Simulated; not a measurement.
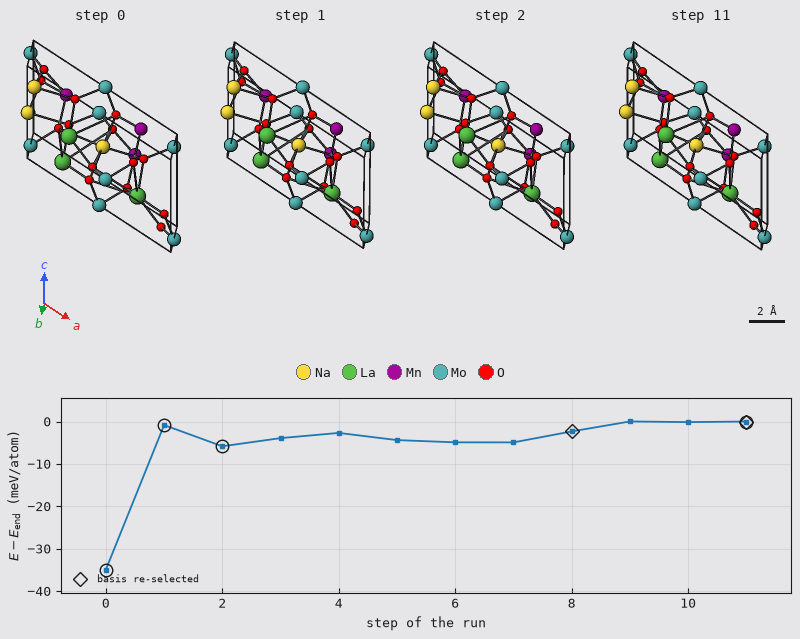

Frames of a relaxation of a crystal of NaLaMnMoO6 (a generated structure, set up in Cm), marked on the history of the run. The picture is a ball-and-stick view of the conventional cell (2 times the calculation's cell), seen from a free direction. Lengths and directions refer to the drawn axes.

The run lets cell and atoms move.

These are results of Kohn-Sham DFT of a periodic cell, PBE, built-in PAW, not measurements.

The input:
```yaml
crystal:
  lattice:
    - [4.97775, -2.88146, 0.02055]
    - [4.97775, 2.88146, 0.02055]
    - [-3.06086, 0.0, 4.59785]
  atoms:
    - { symbol: Na, position: [0.99482, 0.99482, 0.49994] }
    - { symbol: La, position: [0.75307, 0.75307, 0.78825] }
    - { symbol: Mn, position: [0.25016, 0.25016, 0.19811], spin: 4.0 }
    - { symbol: Mo, position: [0.49867, 0.49867, 0.99722], spin: 1.0 }
    - { symbol: O, position: [0.30338, 0.30338, 0.61396] }
    - { symbol: O, position: [0.32902, 0.8285, 0.87649] }
    - { symbol: O, position: [0.19558, 0.6363, 0.15354] }
    - { symbol: O, position: [0.6363, 0.19558, 0.15354] }
    - { symbol: O, position: [0.8285, 0.32902, 0.87649] }
    - { symbol: O, position: [0.7105, 0.7105, 0.34246] }
hamiltonian:
  xc: pbe
  pseudopotentials: { kind: paw }
magnetization:
  spin_polarized: true
kpoints:
  mp_grid: { grid: [4, 4, 4] }
scf:
  occupations: { method: fermi_dirac, width: 0.05 }
output:
  forces: true
  stress: true
  eigenvalues: true
relax:
  f_tol: 0.01
  max_steps: 40
  cell: { stress_tol: 0.05, p_target: 10.0 }
```

Launched with:
```bash
dft run input.yaml --threads 8 --pin off --max-ram 20480MiB --backend cpu --events-out ev --progress --plain --runs-dir out
```

What happens along the run?

The largest move relative to the cell is that of an O atom, 0.19 Å along [3 0 1]. Largest moves by element: O 0.19 Å, Na 0.13 Å, La 0.09 Å, Mn 0.06 Å. Mo stays in place. Cell: a 9.956 → 9.443 Å (−5.1 %), b 5.763 → 5.635 Å (−2.2 %), c 5.524 → 5.427 Å (−1.7 %), β 123.4° → 124.7°. Volume −10.2 %. Some distances before and after: Na–O 2.775 → 2.295 Å, La–O 3.330 → 3.009 Å, La–O 3.494 → 3.251 Å, Na–O 2.461 → 2.267 Å. Bond angles that change, for instance: Mn–O–Mo 135.2° → 126.7°, Na–O–Mo 140.6° → 148.7°, La–O–La 131.2° → 138.6°. The space group stays Cm (No. 8). Over 9 accepted moves (11 points after the start) the energy rises by 34.9 meV per atom. With the target pressure of 10 GPa, the enthalpy E + pV changes by −49.7 meV per atom. The largest force component goes from 0.0051 to 0.0075 eV/Å. The pressure goes from 0.00 to 9.98 GPa. At 2 points the geometry stayed and the basis and grid were re-selected for the new cell (energy shift of 2.6 meV per atom at most each time). The run took 65 s on 8 threads of AMD EPYC 7B13 (Zen 3) (shared host), peak memory 0.97 GiB. From step 0 to 1: an O atom moves most (0.10 Å), volume −9.0 %, energy +34.1 meV per atom. From step 1 to 2: an O atom moves most (0.05 Å), volume −0.4 %, energy −5.0 meV per atom. From step 2 to 11: O atoms move most (0.07 Å), volume −1.0 %, energy +5.8 meV per atom.

```csv
step,"E − E(0), meV/atom","largest force component, eV/Å","pressure, GPa","volume, Å³/atom",note
0,0.00,0.0051,0.00,13.226,
1,34.10,0.4445,12.02,12.037,
2,29.09,0.2601,10.69,11.993,
3,31.02,0.2190,9.92,11.911,
4,32.24,0.2225,10.55,11.879,
5,30.55,0.0308,10.09,11.900,
6,30.02,0.0104,10.00,11.909,
7,30.01,0.0042,9.99,11.909,
8,32.60,0.0044,9.58,11.909,"same geometry, new basis"
9,34.95,0.0205,10.11,11.868,
10,34.79,0.0076,9.99,11.871,
11,34.93,0.0075,9.98,11.871,"same geometry, new basis"
```

Limits of the set-up: only the magnetic order of this start and cell was tried (total moment 5.0 μB per cell).
